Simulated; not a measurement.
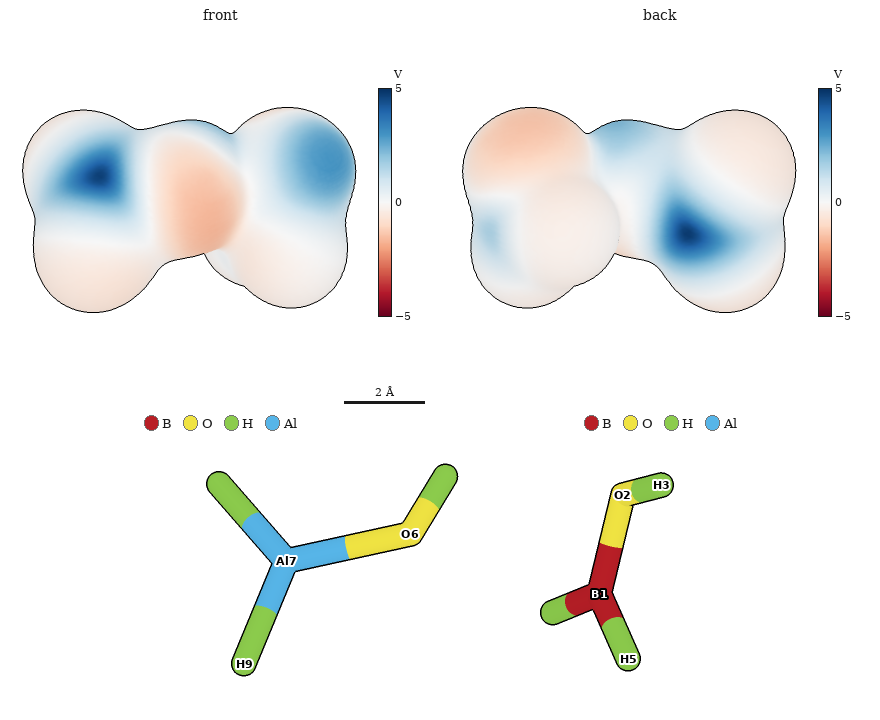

*BH$_{3}$O···AlH$_{3}$O. The electrostatic potential painted on the density surface at 0.002 e/bohr³, seen from the front and from behind; the colour scale runs from red (negative) to blue (positive). The bare structure is drawn below in the same view.*

All numbers below come from an electronic-structure code, RHF/6-31G*.

```xyz
10

B    -0.0058   -0.3928   -0.1076
O    -0.7013   -1.0777    0.8268
H    -1.6378   -1.0531    0.6877
H     1.1797   -0.3920   -0.0147
H    -0.5655    0.1376   -1.0175
O    -0.1145    1.6919    1.9067
Al    1.0114    2.8348    2.4690
H     1.8443    2.5372    3.7812
H     1.1505    4.1671    1.6387
H    -0.2592    0.8411    2.2944
```

**Which sites attract a positive test charge, and which a negative one?**

A positive charge is drawn to the negative regions and a negative charge to the positive ones. The most negative region (about −1.6 V) lies over O6, the most positive (about +4.3 V) over Al7. O6 is a likely acceptor of a hydrogen bond.

The run behind this (10 atoms in its input) took 20 s of wall time on one thread of Intel Xeon Platinum 8259CL (Skylake/Cascade Lake), with a peak memory of 0.15 GiB. The host was shared, so the time is rough. The program was a development build.
